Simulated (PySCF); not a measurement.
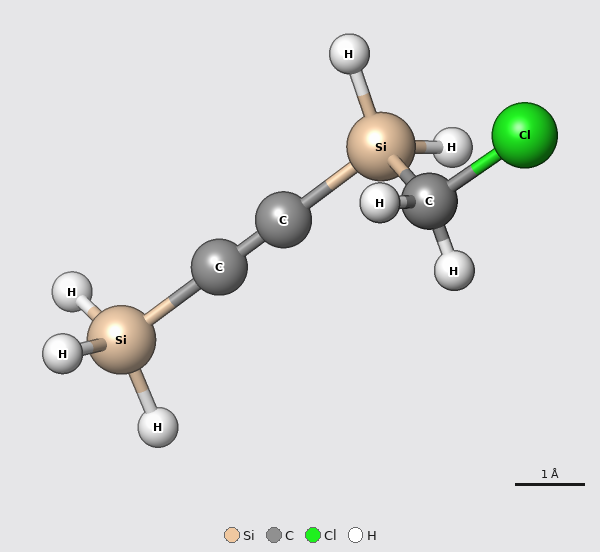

**Figure 1.** The structure as given in the input (ball-and-stick view, seen at a tilt).

# NMR shielding calculation of C$_{3}$H$_{7}$ClSi$_{2}$

C$_{3}$H$_{7}$ClSi$_{2}$, SMILES [SiH3]C#C[SiH2]CCl, computed with GIAO WP04/Sadlej pVTZ NMR shielding, non-relativistic, gas phase (PySCF 2.14.0).

Some settings of this run were made unusual or wrong on purpose. The geometry comes from this level: GFN2-xTB.

### Input
```
{"job": {"kind": "nmr", "xc": "WP04", "basis": "Sadlej pVTZ", "pop": true, "scf": {"level_shift": 0.9, "max_cycle": 60}}, "charge": 0, "multiplicity": 1}
Si    -3.234689    -0.091479    -0.807471
C     -1.497139    -0.070824    -0.167128
C     -0.358558    -0.055529     0.246895
Si     1.372477    -0.037255     0.899154
C      2.497441     0.151414    -0.639237
Cl     4.206914     0.182322    -0.117137
H     -3.305809    -1.063179    -1.901379
H     -3.556020     1.254327    -1.288343
H     -4.114775    -0.480070     0.296851
H      1.578830     1.115893     1.777940
H      1.686559    -1.307750     1.556141
H      2.398654    -0.675955    -1.338570
H      2.321725     1.078570    -1.179973
```

The first line tells a small driver script what to run in PySCF; the rest is the geometry in Å.

Hardware: 1 CPU thread, shared host.

Launch command:
```bash
OMP_NUM_THREADS=1 python <driver script> task.json out
```

### What the program printed
```
final grid: 106832 points
cycle   1  E = -1171.2343078805  dE =  3.436e-01  |g| = 6.601e-01  |ddm| = 2.150e+01
cycle   2  E = -1171.3754330403  dE = -1.411e-01  |g| = 2.266e-01  |ddm| = 6.821e+00
cycle   3  E = -1171.3939368789  dE = -1.850e-02  |g| = 1.027e-01  |ddm| = 2.794e+00
cycle   4  E = -1171.3989576981  dE = -5.021e-03  |g| = 6.169e-02  |ddm| = 1.181e+00
cycle   5  E = -1171.4009181445  dE = -1.960e-03  |g| = 3.785e-02  |ddm| = 7.097e-01
cycle   6  E = -1171.4017042847  dE = -7.861e-04  |g| = 2.406e-02  |ddm| = 4.273e-01
cycle   7  E = -1171.4020339592  dE = -3.297e-04  |g| = 1.568e-02  |ddm| = 2.587e-01
cycle   8  E = -1171.4021763497  dE = -1.424e-04  |g| = 1.072e-02  |ddm| = 1.603e-01
cycle   9  E = -1171.4022422616  dE = -6.591e-05  |g| = 7.343e-03  |ddm| = 1.011e-01
cycle  10  E = -1171.4022735913  dE = -3.133e-05  |g| = 4.971e-03  |ddm| = 6.862e-02
cycle  11  E = -1171.4022881269  dE = -1.454e-05  |g| = 3.494e-03  |ddm| = 4.488e-02
cycle  12  E = -1171.4022951381  dE = -7.011e-06  |g| = 2.494e-03  |ddm| = 3.061e-02
cycle  13  E = -1171.4022986579  dE = -3.520e-06  |g| = 1.759e-03  |ddm| = 2.133e-02
cycle  14  E = -1171.4023004214  dE = -1.763e-06  |g| = 1.251e-03  |ddm| = 1.482e-02
cycle  15  E = -1171.4023013101  dE = -8.888e-07  |g| = 8.979e-04  |ddm| = 1.012e-02
cycle  16  E = -1171.4023017655  dE = -4.554e-07  |g| = 6.548e-04  |ddm| = 6.992e-03
cycle  17  E = -1171.4023020063  dE = -2.408e-07  |g| = 4.710e-04  |ddm| = 4.842e-03
cycle  18  E = -1171.4023021324  dE = -1.261e-07  |g| = 3.446e-04  |ddm| = 3.459e-03
cycle  19  E = -1171.4023021995  dE = -6.709e-08  |g| = 2.561e-04  |ddm| = 2.521e-03
cycle  20  E = -1171.4023022363  dE = -3.677e-08  |g| = 1.893e-04  |ddm| = 1.766e-03
cycle  21  E = -1171.4023022565  dE = -2.021e-08  |g| = 1.406e-04  |ddm| = 1.273e-03
cycle  22  E = -1171.4023022677  dE = -1.116e-08  |g| = 1.061e-04  |ddm| = 9.277e-04
cycle  23  E = -1171.4023022739  dE = -6.296e-09  |g| = 8.011e-05  |ddm| = 6.817e-04
cycle  24  E = -1171.4023022775  dE = -3.589e-09  |g| = 6.076e-05  |ddm| = 5.000e-04
cycle  25  E = -1171.4023022796  dE = -2.061e-09  |g| = 4.635e-05  |ddm| = 3.699e-04
cycle  26  E = -1171.4023022808  dE = -1.191e-09  |g| = 3.589e-05  |ddm| = 2.721e-04
cycle  27  E = -1171.4023022815  dE = -7.008e-10  |g| = 2.770e-05  |ddm| = 2.035e-04
level shift removed, Fock matrix diagonalised once more
converged SCF energy = -1171.4023022815

GIAO shielding tensors (ppm)
atom      isotropic    diamagn.    paramagn.     s11        s22        s33       span
  0 Si     439.236     945.281    -506.045    435.907    437.274    444.526      8.619
  1 C       83.493     283.049    -199.556     -8.920     -5.902    265.302    274.222
  2 C       88.469     170.396     -81.927     -3.837      0.302    268.943    272.780
  3 Si     411.502     940.823    -529.321    383.119    420.539    430.846     47.727
  4 C      155.685     101.266      54.420    130.300    133.332    203.423     73.123
  5 Cl     892.089    1144.113    -252.024    759.876    811.458   1104.931    345.055
  6 H       28.447      38.942     -10.494     25.123     27.096     33.123      8.000
  7 H       28.431      38.426      -9.996     25.105     27.043     33.144      8.039
  8 H       28.467      35.575      -7.109     25.173     26.955     33.273      8.100
  9 H       28.218      34.961      -6.743     24.695     27.464     32.496      7.801
 10 H       28.221      34.784      -6.563     24.711     27.459     32.493      7.783
 11 H       29.361      23.004       6.357     24.227     28.662     35.193     10.966
 12 H       29.357      22.903       6.455     24.220     28.651     35.201     10.981
```

### Outcome

```json
{"quantity": "outcome", "value": "converged"}
{"quantity": "total energy", "value": "−1171.402302 hartree"}
{"quantity": "HOMO", "value": "−9.02 eV"}
{"quantity": "LUMO", "value": "−2.69 eV"}
{"quantity": "dipole moment", "value": "2.13 D"}
{"quantity": "isotropic shielding, Si", "value": "411.5 to 439.2 ppm"}
{"quantity": "isotropic shielding, C", "value": "83.5 to 155.7 ppm"}
{"quantity": "isotropic shielding, Cl", "value": "892.1 ppm"}
{"quantity": "isotropic shielding, H", "value": "28.2 to 29.4 ppm"}
{"quantity": "wall time", "value": "58 s"}
{"quantity": "peak memory", "value": "0.89 GiB"}
```

### Diagnosis

Some settings of this run were drawn to be unusual or wrong. It converged; results that depend on the unusual settings are not reference values.

Hardware used: one thread of Arm Neoverse V1. The machine was shared with other jobs.
